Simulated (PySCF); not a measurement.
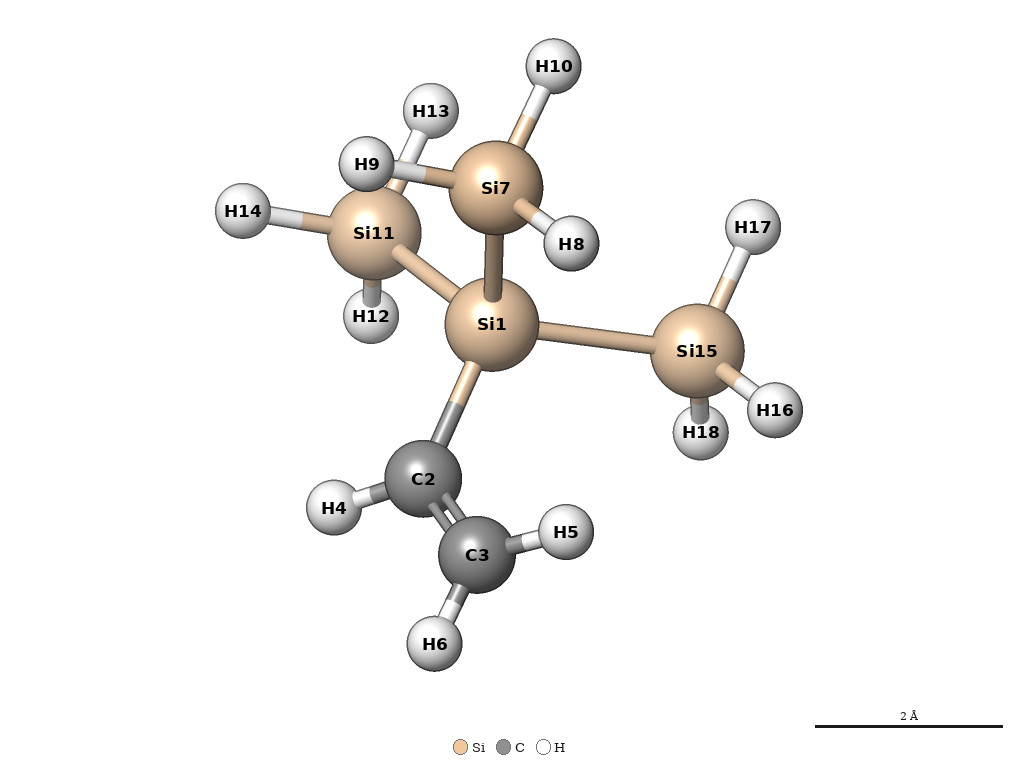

The atoms are numbered. The computed structure is the end point of a PBE0-D3(BJ)/def2-SVP optimisation. No frequency run is at hand to confirm it as a minimum.

Give the bond lengths. Leave out bonds to hydrogen.

```
    bond  length (Å)   order
  Si1–C2       1.886  single
 Si1–Si7       2.345  single
Si1–Si11       2.344  single
Si1–Si15       2.344  single
   C2–C3       1.338  double
```

The PBE0-D3(BJ)/def2-SVP geometry optimisation behind this (18 atoms in its input) needed 1.8 min of wall time on one thread of Intel Xeon 6975P-C, with a peak memory of 0.66 GiB. The host was shared, so the time is rough.
